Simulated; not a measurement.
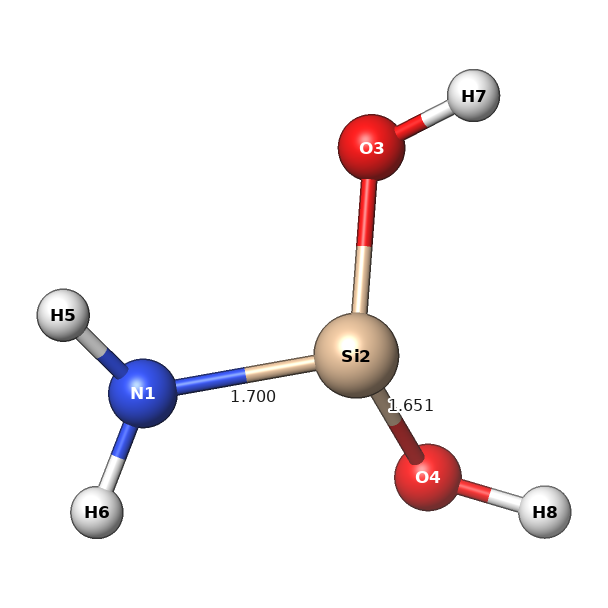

Bond lengths are marked in Å; every bond is drawn as one stick. Charge 0, doublet. The computed structure is the end point of a PBE0-D4/def2-TZVP optimisation. No frequency run is at hand to confirm it as a minimum.

Which of the marked bonds are single, double, triple or aromatic?

N1–Si2 single; Si2–O4 single. This is one Lewis structure.

Write the SMILES.

N[Si](O)O

Cost: the PBE0-D4/def2-TZVP relaxation behind this (8 atoms in its input) took 3.5 min of wall time on 2 threads of AMD EPYC 7R13. The host was shared with other jobs. The program was a development build.
